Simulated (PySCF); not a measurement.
# Hg2H4: forces at shaken geometries

Aim: move all atoms of relaxed Hg2H4 at random and read energies and forces. The species was built from a template and needn't be a known compound.

Method: TPSS, Hg def2-SVP with ECP60, H def2-SVP; scalar-relativistic core potentials, no spin–orbit coupling; program: PySCF 2.14.0.

4 further runs of the same task are left out: 2 for a known fault of the program, 2 that didn't finish. Runs told in other sessions of the task aren't counted.

### 1 The starting structure

6 atoms, charge 0, spin multiplicity 1.

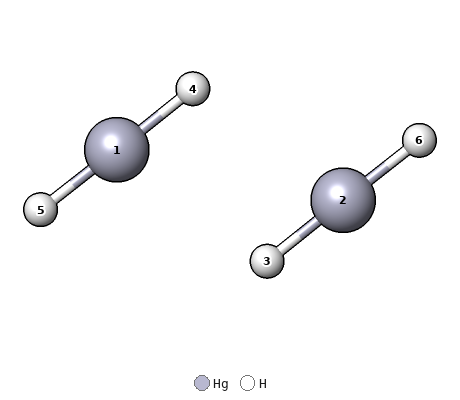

The geometry (mercury light grey, hydrogen white); atoms are numbered from 1 in the order of the file.

Coordinates:

```xyz
6

Hg   -0.6143    0.0000    1.9079
Hg    0.6143    0.0000   -1.9079
H     1.5596    0.0000   -0.5309
H    -1.5596    0.0000    0.5309
H     0.3122    0.0000    3.2869
H    -0.3122    0.0000   -3.2869
```

Formal oxidation states: Hg +2. An earlier session relaxed this geometry at TPSS, Hg def2-SVP with ECP60, H def2-SVP (singlet, point group C2h).

Its energy there is -309.218235 Eh.

### 2 Atoms moved at random, σ = 0.03 Å

Contents of run.py (the lines that set the calculation):

```python
mol = gto.M(atom='''
Hg    -0.58123    -0.05326     1.91378
Hg     0.59169     0.01988    -1.89667
H      1.55586     0.03159    -0.56308
H     -1.55002    -0.01231     0.50378
H      0.28180     0.02111     3.28765
H     -0.29810    -0.00700    -3.24546''',
    basis={'Hg': 'def2-SVP', 'H': 'def2-SVP'},
    ecp={'Hg': 'def2-SVP'},
    charge=0, spin=0)
mf = dft.RKS(mol, xc='TPSS')
mf.grids.atom_grid = (50, 194)
mf = mf.density_fit()  # fitting sets: Hg def2-universal-JKFIT, H def2-universal-JKFIT
mf.conv_tol = 1e-08; mf.max_cycle = 55
mf.kernel(dm0)  # dm0: the density of the relaxed state
```

The run is started by

```
OMP_NUM_THREADS=2 python run.py
```

Output:

```text
init E= -309.228457105441
  HOMO = -0.255552229741485  LUMO = -0.0482834754729931  gap/eV = 5.64007
cycle= 1 E= -309.215988437885  delta_E= 0.0125  |g|= 0.0365  |ddm|= 0.0997
  HOMO = -0.257072697447833  LUMO = -0.0505800910549743  gap/eV = 5.61895
cycle= 2 E= -309.215671321943  delta_E= 0.000317  |g|= 0.0532  |ddm|= 0.101
  HOMO = -0.258377341746993  LUMO = -0.051019609698657  gap/eV = 5.64249
cycle= 3 E= -309.216323443005  delta_E= -0.000652  |g|= 0.00236  |ddm|= 0.0551
  HOMO = -0.258259839340635  LUMO = -0.0509223364641551  gap/eV = 5.64194
cycle= 4 E= -309.216324427179  delta_E= -9.84e-07  |g|= 0.00116  |ddm|= 0.00362
  HOMO = -0.258264301700931  LUMO = -0.0509291434198422  gap/eV = 5.64188
cycle= 5 E= -309.216324675663  delta_E= -2.48e-07  |g|= 7.17e-05  |ddm|= 0.0011
  HOMO = -0.258260581578053  LUMO = -0.0509255571400145  gap/eV = 5.64187
cycle= 6 E= -309.216324676919  delta_E= -1.26e-09  |g|= 3.85e-05  |ddm|= 0.000144
  HOMO = -0.258261872955432  LUMO = -0.050926174321356  gap/eV = 5.64189
Extra cycle  E= -309.216324676625  delta_E= 2.94e-10  |g|= 5.33e-05  |ddm|= 0.000109
converged SCF energy = -309.216324676625
```

Wall time 3 s (2 threads of Arm Neoverse V1, shared host).

Result: E = -309.216325 Eh (+0.052 eV from the relaxed state), HOMO -7.03 eV, LUMO -1.39 eV, Mulliken charge on Hg1 +0.30 e, largest force component 0.790 eV/Å. 

```
atom      Fx      Fy  Fz (eV/Å)
 Hg1  -0.653   0.254     -0.790
 Hg2   0.271  -0.029      0.218
  H3   0.193   0.022      0.372
  H4   0.310  -0.143      0.349
  H5   0.343  -0.109      0.432
  H6  -0.464   0.006     -0.582
```

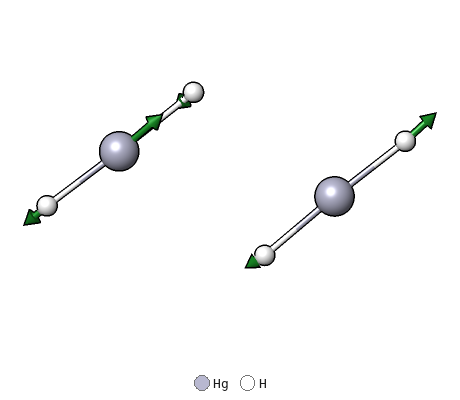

Forces as arrows, the longest for the largest force.

### 3 Atoms moved at random, σ = 0.03 Å

Contents of run.py (the lines that set the calculation):

```python
mol = gto.M(atom='''
Hg    -0.63920    -0.01521     1.89559
Hg     0.59751     0.01246    -1.94850
H      1.59982     0.04005    -0.49841
H     -1.54979     0.02275     0.50006
H      0.31870    -0.02429     3.29961
H     -0.32704    -0.03577    -3.24835''',
    basis={'Hg': 'def2-SVP', 'H': 'def2-SVP'},
    ecp={'Hg': 'def2-SVP'},
    charge=0, spin=0)
mf = dft.RKS(mol, xc='TPSS')
mf.grids.atom_grid = (50, 194)
mf = mf.density_fit()  # fitting sets: Hg def2-universal-JKFIT, H def2-universal-JKFIT
mf.conv_tol = 1e-08; mf.max_cycle = 55
mf.kernel(dm0)  # dm0: the density of the relaxed state
```

The run is started by

```
OMP_NUM_THREADS=2 python run.py
```

Output:

```text
init E= -309.207870599713
  HOMO = -0.262904599021763  LUMO = -0.0544215789812439  gap/eV = 5.67311
cycle= 1 E= -309.213586721324  delta_E= -0.00572  |g|= 0.0667  |ddm|= 0.144
  HOMO = -0.253858788007928  LUMO = -0.0489875671482803  gap/eV = 5.57483
cycle= 2 E= -309.212176786389  delta_E= 0.00141  |g|=  0.1  |ddm|= 0.19
  HOMO = -0.257163523242285  LUMO = -0.0499459360389083  gap/eV = 5.63868
cycle= 3 E= -309.214791303357  delta_E= -0.00261  |g|= 0.00465  |ddm|= 0.11
  HOMO = -0.257301154538854  LUMO = -0.0500246618808098  gap/eV = 5.64028
cycle= 4 E= -309.21479520973  delta_E= -3.91e-06  |g|= 0.00102  |ddm|= 0.00499
  HOMO = -0.257363287539411  LUMO = -0.0500547193838644  gap/eV = 5.64115
cycle= 5 E= -309.214795396388  delta_E= -1.87e-07  |g|= 0.000152  |ddm|= 0.00107
  HOMO = -0.257364194534801  LUMO = -0.0500594172729251  gap/eV = 5.64105
cycle= 6 E= -309.214795402313  delta_E= -5.92e-09  |g|= 6.9e-05  |ddm|= 0.000275
  HOMO = -0.257358476659513  LUMO = -0.0500537765702407  gap/eV = 5.64105
Extra cycle  E= -309.21479540111  delta_E= 1.2e-09  |g|= 9.95e-05  |ddm|= 0.000196
converged SCF energy = -309.21479540111
```

Run time: 3 s. Hardware: 2 threads of Arm Neoverse V1, shared host.

Result: E = -309.214795 Eh (+0.094 eV from the relaxed state), HOMO -7.00 eV, LUMO -1.36 eV, Mulliken charge on Hg1 +0.29 e, largest force component 1.687 eV/Å. 

```
atom      Fx      Fy  Fz (eV/Å)
 Hg1   0.401   0.064      0.357
 Hg2   1.072  -0.006      1.687
  H3  -0.534   0.010     -0.838
  H4  -0.065  -0.032      0.013
  H5  -0.332  -0.031     -0.379
  H6  -0.542  -0.004     -0.841
```

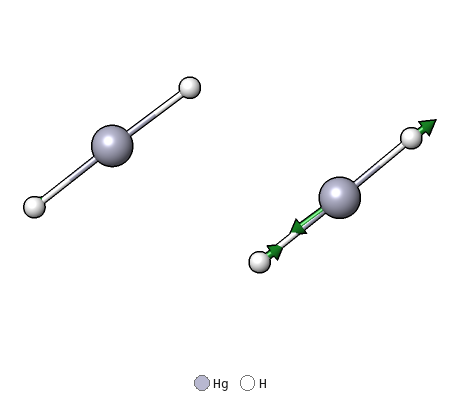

Forces as arrows, the longest for the largest force.

### 4 Atoms moved at random, σ = 0.06 Å

Contents of run.py (the lines that set the calculation):

```python
mol = gto.M(atom='''
Hg    -0.66811    -0.02747     1.92458
Hg     0.68078    -0.00377    -1.95818
H      1.57507    -0.04634    -0.47938
H     -1.59212     0.06116     0.50164
H      0.31395    -0.00072     3.30660
H     -0.30958     0.01714    -3.29525''',
    basis={'Hg': 'def2-SVP', 'H': 'def2-SVP'},
    ecp={'Hg': 'def2-SVP'},
    charge=0, spin=0)
mf = dft.RKS(mol, xc='TPSS')
mf.grids.atom_grid = (50, 194)
mf = mf.density_fit()  # fitting sets: Hg def2-universal-JKFIT, H def2-universal-JKFIT
mf.conv_tol = 1e-08; mf.max_cycle = 55
mf.kernel(dm0)  # dm0: the density of the relaxed state
```

The run is started by

```
OMP_NUM_THREADS=2 python run.py
```

Output:

```text
init E= -309.195167540792
  HOMO = -0.26610509774053  LUMO = -0.0588912330466813  gap/eV = 5.63858
cycle= 1 E= -309.215512522357  delta_E= -0.0203  |g|= 0.0368  |ddm|= 0.109
  HOMO = -0.25579204164464  LUMO = -0.0489718342044883  gap/eV = 5.62786
cycle= 2 E= -309.215197768568  delta_E= 0.000315  |g|= 0.0533  |ddm|= 0.115
  HOMO = -0.257113214868746  LUMO = -0.0504263137478646  gap/eV = 5.62424
cycle= 3 E= -309.215867332528  delta_E= -0.00067  |g|= 0.00264  |ddm|= 0.0603
  HOMO = -0.25733024903698  LUMO = -0.0505990908034268  gap/eV = 5.62544
cycle= 4 E= -309.215868345396  delta_E= -1.01e-06  |g|= 0.00157  |ddm|= 0.00417
  HOMO = -0.257405308129259  LUMO = -0.050631460499401  gap/eV = 5.62660
cycle= 5 E= -309.215868869895  delta_E= -5.24e-07  |g|= 8.11e-05  |ddm|= 0.00157
  HOMO = -0.257405997514536  LUMO = -0.0506366894212132  gap/eV = 5.62648
cycle= 6 E= -309.21586887133  delta_E= -1.44e-09  |g|= 5.24e-05  |ddm|= 0.000187
  HOMO = -0.257405769096018  LUMO = -0.05063507381479  gap/eV = 5.62652
Extra cycle  E= -309.215868870735  delta_E= 5.95e-10  |g|= 7.28e-05  |ddm|= 0.000147
converged SCF energy = -309.215868870735
```

Run time: 2.9 s. Hardware: 2 threads of Arm Neoverse V1, shared host.

Result: E = -309.215869 Eh (+0.064 eV from the relaxed state), HOMO -7.00 eV, LUMO -1.38 eV, Mulliken charge on Hg1 +0.28 e, largest force component 0.757 eV/Å. 

```
atom      Fx      Fy  Fz (eV/Å)
 Hg1   0.216   0.274     -0.065
 Hg2   0.008  -0.059      0.757
  H3  -0.209   0.036     -0.695
  H4   0.133  -0.142      0.378
  H5  -0.344  -0.132     -0.318
  H6   0.196   0.023     -0.057
```

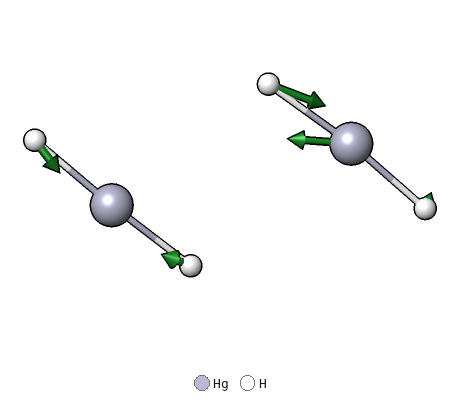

Forces as arrows, the longest for the largest force.

### 5 The displacements side by side

| σ (Å) | energy rise (eV) | harmonic estimate −½ F·u (eV) | largest force component (eV/Å) |
| --- | --- | --- | --- |
| 0.03 | 0.052 | 0.052 | 0.79 |
| 0.03 | 0.094 | 0.091 | 1.69 |
| 0.06 | 0.064 | 0.064 | 0.76 |

Every displacement raises the energy. For a harmonic well the rise equals −½ F·u; the two differ by at most 3 % here (a move with σ = 0.03 Å), from anharmonicity, the grid and the small forces left at the relaxed point. The bases are small and lack diffuse functions. Spin–orbit coupling is left out.
